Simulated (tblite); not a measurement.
CH4FGaO2: single-point calculation

The run: single-point calculation of CH4FGaO2. Method and program: IPEA1-xTB, R-SCC (tblite 0.8.0).

The geometry comes from this level: GFN2-xTB.

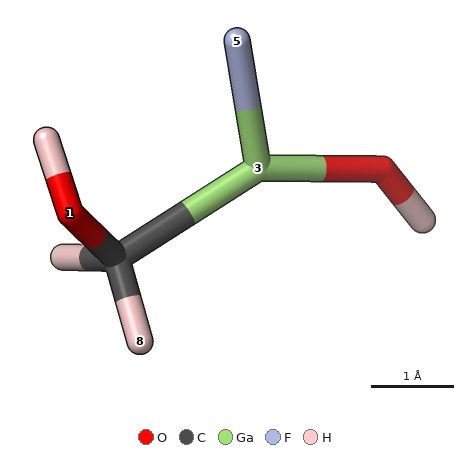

Fig. 1: The structure (stick view, seen at a tilt; atoms are numbered from 1 in the order of the input). Sticks mark near contacts. Bond lengths as drawn: C–Ga 2.11 Å, C–H 1.09 Å, C–O 1.38 Å, F–Ga 1.78 Å, Ga–O 1.74 Å and H–O 0.95 to 0.97 Å.

Input file (calc.py)
```python
import json
import numpy as np
from tblite.interface import Calculator
from tblite.interface import symbols_to_numbers

symbols = list(map(str, np.loadtxt("geom.xyz", skiprows=2, usecols=0, dtype=str, ndmin=1)))
numbers = np.array(symbols_to_numbers(symbols))
positions = np.loadtxt("geom.xyz", skiprows=2, usecols=(1, 2, 3), ndmin=2) / 0.52917721

calc = Calculator("IPEA1-xTB", numbers, positions, charge=0, uhf=0)
calc.set("guess", 1)  # eeq
result = calc.singlepoint()

print(f"Energy: {result.get('energy') * 2625.4996:.8f} kJ/mol")
eps = np.atleast_2d(result.get("orbital-energies")) * 27.211386
occ = np.atleast_2d(result.get("orbital-occupations"))
filled = occ.sum(axis=0) if eps.shape[0] == 1 else occ[0]
homo = np.nonzero(filled > 0.5)[0].max()
print("  MO   occupation   energy/eV")
for i in range(max(0, homo - 4), min(eps.shape[1], homo + 5)):
    print(f"{i + 1:4d} {filled[i]:10.4f} {eps[0, i]:12.4f}")
mu = result.get("dipole") * 2.541746
print(f"|mu|: {np.linalg.norm(mu):.4f} D, components " + " ".join(f"{c:.4f}" for c in mu))
q = result.get("charges")
print("Charges:", " ".join(f"{s}{i + 1}={c:+.4f}" for i, (s, c) in enumerate(zip(symbols, q))))
out = {k: np.asarray(result.get(k)).tolist() for k in ("energy", "gradient", "charges", "dipole", "orbital-energies", "orbital-occupations")}
out.update(symbols=symbols, positions=(positions * 0.529177210903).tolist())
json.dump(out, open("results.json", "w"))
```

File geom.xyz
```
9

O      0.008510     1.197370     1.607830
C     -0.219470    -0.086900     1.169810
Ga     0.199530    -0.117420    -0.902250
O      0.593840    -1.130270    -2.257580
F      0.038250     1.572420    -1.424830
H     -0.619000     1.807530     1.195390
H     -1.245590    -0.431210     1.332390
H      0.478660    -0.754110     1.675160
H      0.765260    -2.057410    -2.395940
```

Machine: 1 thread of AMD EPYC (Zen 3), 16 GiB of memory available, shared host.

Command:
```bash
python calc.py
```

What the program printed
```
------------------------------------------------------------
  cycle        total energy    energy error   density error
------------------------------------------------------------
      1     -20.46777523342  -2.0599085E+01   4.3853712E-01
      2     -20.70070096367  -2.3292573E-01   3.1816951E-01
      3     -20.98511585209  -2.8441489E-01   1.8773110E-01
      4     -20.92404999068   6.1065861E-02   9.6351501E-02
      5     -20.98935181435  -6.5301824E-02   3.0641129E-02
      6     -20.99562335885  -6.2715445E-03   2.7831059E-03
      7     -20.99566082348  -3.7464624E-05   2.7494447E-03
      8     -20.99568170485  -2.0881369E-05   1.4755953E-03
      9     -20.99568820145  -6.4966030E-06   2.7990845E-04
     10     -20.99568845439  -2.5293595E-07   6.8941272E-05
     11     -20.99568847660  -2.2216341E-08   2.0438544E-05
     12     -20.99568847804  -1.4412684E-09   5.1992258E-06
------------------------------------------------------------

 total:                                   0.008 sec
Energy: -55124.17170083 kJ/mol
  MO   occupation   energy/eV
  11     2.0000     -14.2068
  12     2.0000     -14.0019
  13     2.0000     -13.8607
  14     2.0000     -13.5551
  15     2.0000     -11.6261
  16     0.0000      -7.6096
  17     0.0000      -6.7483
  18     0.0000      -5.6001
  19     0.0000      -4.8221
|mu|: 4.8739 D, components -1.4345 -4.0571 2.2885
Charges: O1=-0.2881 C2=+0.0393 Ga3=+0.3562 O4=-0.3721 F5=-0.3246 H6=+0.2337 H7=+0.0578 H8=+0.0685 H9=+0.2292
```

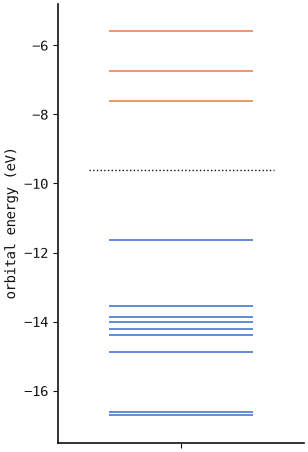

Fig. 2: Orbital energies near the frontier; the dotted line parts filled from empty levels, and levels within 0.02 eV of each other stand side by side. Highest filled −11.63 eV, lowest empty −7.61 eV, 4.02 eV apart.

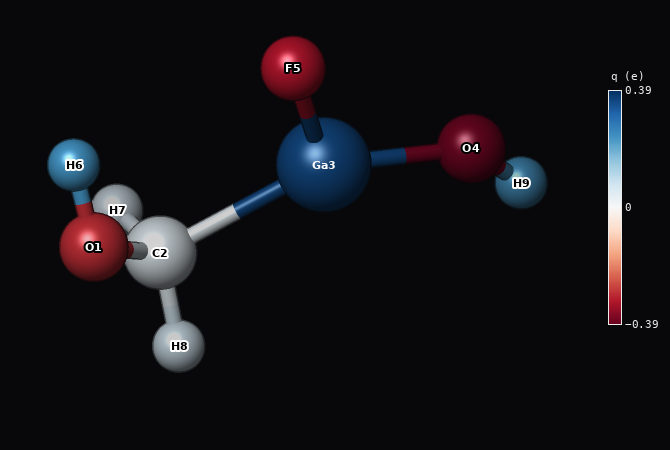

Fig. 3: Mulliken charges, as the colour of each atom (ball-and-stick view, seen at a tilt; atoms are numbered from 1 in the order of the input). By element: O −0.37 to −0.29, C +0.04, Ga +0.36, F −0.32 and H +0.06 to +0.23 e.

Summary

- outcome: converged
- total energy: −20.995688 hartree
- basis functions: 37
- largest force: 1.920 eV/Å
- HOMO: −11.63 eV
- LUMO: −7.61 eV
- dipole moment: 4.87 D
- peak memory: 0.067 GiB

Settings chosen away from the usual ones: guess.

The tblite run behind this (9 atoms in its input) took 0.2 s of wall time on one thread of AMD EPYC 7R43 (Zen 3). The machine was shared with other jobs.
